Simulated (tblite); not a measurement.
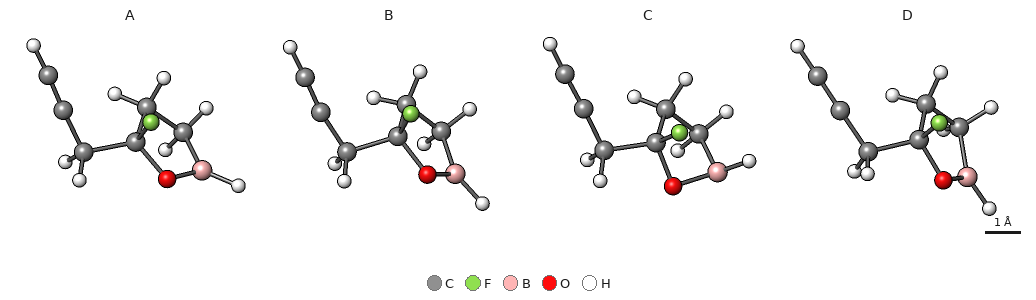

4 geometries from one relaxation of C6H8BFO, in shuffled order. The picture is a ball-and-stick view, seen from a free direction.

These are results of tblite 0.8.0, GFN2-xTB geometry optimisation, gas phase, not measurements. 

Question: Put them in the order of the run, from the start to the converged end.

Answer: C, A, B, D. They are steps 0, 13, 32, 92, at +181.9 kJ/mol, +49.9 kJ/mol, +8.70 kJ/mol relative to the last. The energy falls by 181.9 kJ/mol in 92 geometry steps. The atom that moves furthest after the best rigid fit is an H atom (1.98 Å). By element the largest moves are H 1.98 Å, O 0.45 Å, C 0.45 Å, B 0.38 Å, F 0.33 Å. Near-neighbour distances that change, for instance: B–O 1.484 → 1.338 Å, C–C 1.505 → 1.543 Å, B–H 1.203 → 1.165 Å, C–C 1.231 → 1.196 Å. Among the angles between lasting bonds that change: C–B–H 117.3° → 130.5°, C–O–B 100.8° → 113.4°, C–B–O 100.0° → 110.3°. Groups turn about C–O by about 35°, C–C by about 25°.

The GFN2-xTB geometry optimisation behind this (17 atoms in its input) took 1 s (wall time) on one thread of Arm Neoverse N1, with a peak memory of 0.18 GiB. The host was shared with other jobs, which can slow a run.
